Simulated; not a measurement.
Input of the run:

```
crystal:
  lattice:
    - [2.657578, 4.477353, 0.019802]
    - [-2.581091, 4.433194, -0.093169]
    - [-2.503048, 1.424187, 4.786384]
  atoms:
    - { symbol: Mg, position: [0.337831, 0.320666, 0.087611] }
    - { symbol: Mg, position: [0.654856, 0.741763, 0.901403] }
    - { symbol: Ti, position: [0.139448, 0.687451, 0.502501], spin: 1.0 }
    - { symbol: Ti, position: [0.844027, 0.34382, 0.544326], spin: 1.0 }
    - { symbol: O, position: [0.578928, 0.208638, 0.737262] }
    - { symbol: O, position: [0.970923, 0.456738, 0.758768] }
    - { symbol: O, position: [0.450976, 0.752044, 0.303482] }
    - { symbol: O, position: [0.730027, 0.173108, 0.250203] }
    - { symbol: O, position: [0.070522, 0.494943, 0.253013] }
kpoints:
  mp_grid: { grid: [4, 5, 4], shift: [0.0, 0.0, 0.0] }
magnetization:
  spin_polarized: true
scf:
  occupations: { method: fermi_dirac }
  lower_state_search: "off"
  max_iter: 200
hamiltonian:
  pseudopotentials: { kind: paw }
  xc: pbe
total_charge: 1
basis:
  ecutwfc: 420
  fft_grid_basis: typed
output:
  forces: true
  stress: true
  eigenvalues: true
  bader: true
  populations: true
  elf: true
  write_potential: true
  volumetric_format: npy
  dos:
    e_range: [-12, 8]
    de: 0.05
    projected: { site_lists: { Mg: [Mg], O: [O], Ti: [Ti] } }
checkpoint:
  read: saved_state
```

Predict the main features of the density of states.

There is a gap; over the k points computed it is 0.45 eV. By projected weight, the top eV of the valence band is Ti (60 %) and O (30 %); the bottom eV of the conduction band is Ti (80 %) and O (15 %). The two spin channels differ: the cell has a net moment of 1.0 μB, with spin up in the majority.

The atoms aren't at rest in this cell (largest force 5.8 eV/Å), so the relaxed material can differ. The cell carries a charge of +1 e on a uniform background.

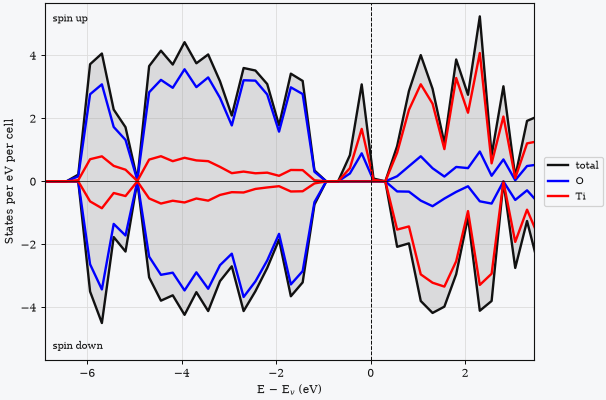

Density of states. Energies are counted from the top of the valence band. The partial curves are projected on Löwdin-orthogonalised atomic shells. Spin-down states are drawn negative.

Time and hardware: the calculation behind this (9 atoms in its input) needed 1.7 min on 2 threads (processor not recorded). The program was a development build.
